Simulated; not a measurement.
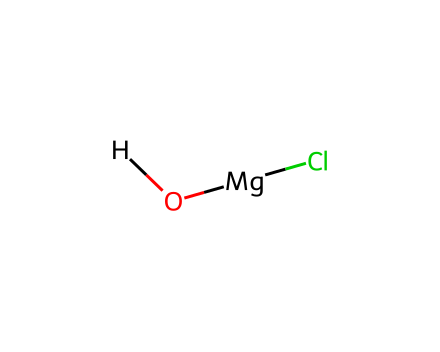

Structural formula above. Computed geometry: PBE0-D4/def2-TZVP optimisation.

What does the molecule look like in three dimensions?

The molecule is ClHMgO. As SMILES it reads `[OH][Mg][Cl]`. All atoms lie on one plane. Coordination, clear cases only: 1 Mg linear.

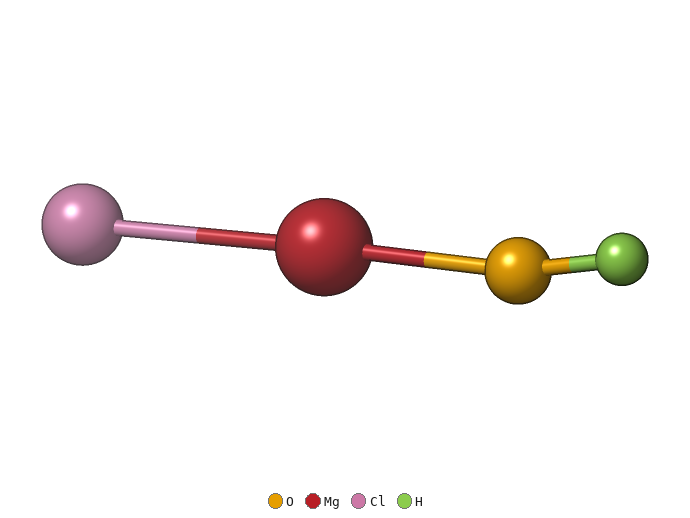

Timing: the PBE0-D4/def2-TZVP relaxation behind this (4 atoms in its input) needed 11 s of wall time on 4 threads of Arm Neoverse V1. The host was shared, and the program was a development build.
